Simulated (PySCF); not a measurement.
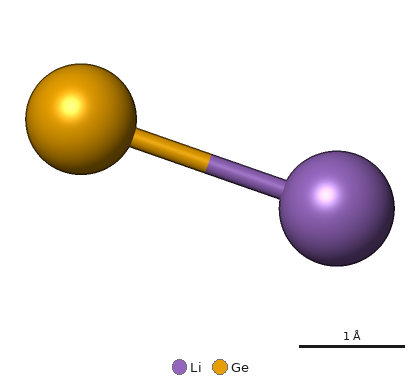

A diatomic species, drawn at its r2SCANh/def2-SVPD (UKS) bond length. Charge −1, triplet. Singly occupied orbitals: π↑↑. Program: PySCF 2.14.0; Li def2-SVPD, Ge def2-SVPD; non-relativistic.

Give the equilibrium distance, the harmonic wavenumber and the dissociation energy to ground-configuration atoms with CAM-B3LYP/def2-SVPD (UKS); MP2/def2-SVPD (ROHF); PBE/def2-SVPD (UKS); PBE0/def2-SVPD (UKS); r2SCAN/def2-SVPD (UKS); r2SCANh/def2-SVPD (UKS).

The species is GeLi⁻.

```
                    level  r_e (Å)  ω_e (cm⁻¹)  D_e (eV)
CAM-B3LYP/def2-SVPD (UKS)    2.554         318      1.64
     MP2/def2-SVPD (ROHF)    2.560         363      1.04
      PBE/def2-SVPD (UKS)    2.563         322      1.79
     PBE0/def2-SVPD (UKS)    2.581         313      1.64
   r2SCAN/def2-SVPD (UKS)    2.579         316      1.67
  r2SCANh/def2-SVPD (UKS)    2.583         314      1.65
```

The determinant isn't a pure spin state (⟨S²⟩ up to 2.72).
